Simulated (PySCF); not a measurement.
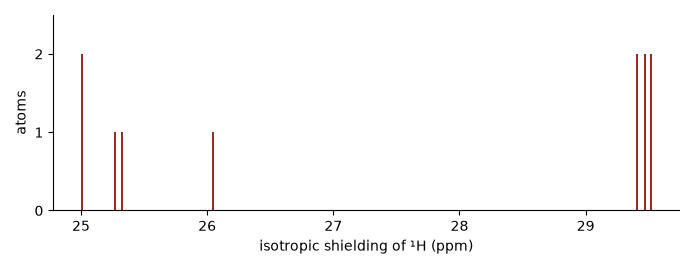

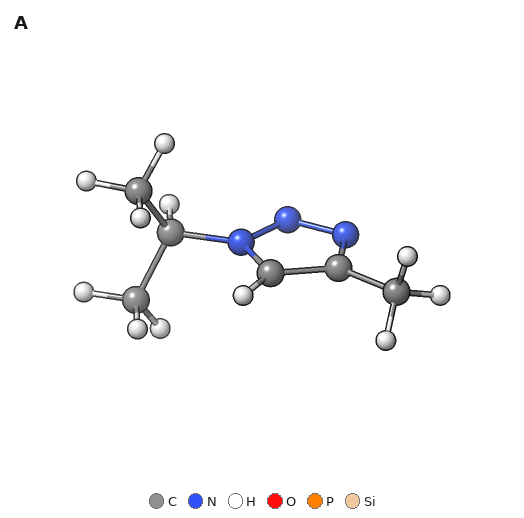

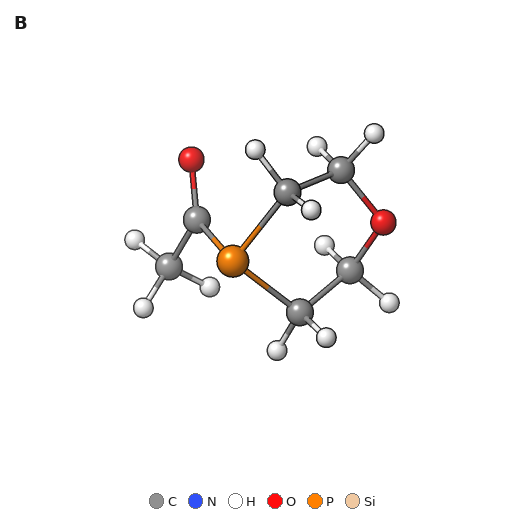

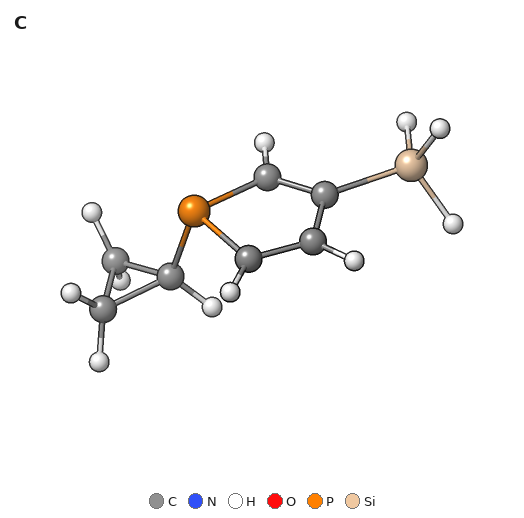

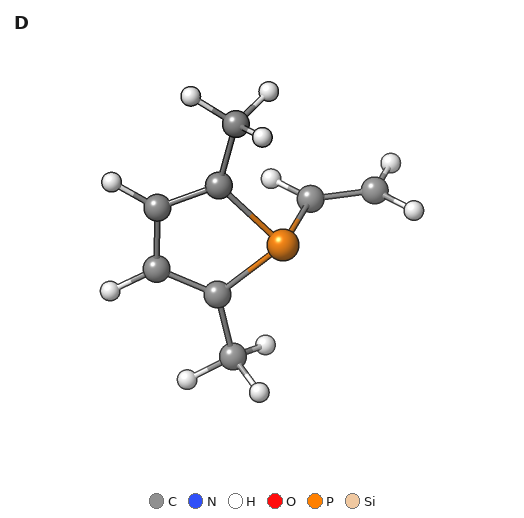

The sticks are computed shieldings of one of the molecules, for one fixed geometry (GFN2-xTB) with near-equal lines merged to their mean. Low shielding means a high chemical shift. Method: GIAO PBE0/pcSseg-1 NMR shielding, non-relativistic, gas phase (PySCF 2.14.0).

Question: Match the spectrum to a structure.

Answer: D, `C=Cp1c(C)ccc1C`. Its 11 H atoms give lines at 25.00 (2 atoms), 25.27, 25.32, 26.04, 29.41 (2 atoms), 29.47 (2 atoms), 29.52 (2 atoms) ppm.

The geometry is semi-empirical. Around P, Si such bond lengths and angles can be off by a tenth of an ångström or more and by several degrees, and values that hang on the shape move with them.

Cost: 4 timed runs behind this (PBE0/pcSseg-1 NMR shielding; inputs of 20 atoms) took 1.7 to 2.3 min of wall time each, on one thread (processor not recorded).
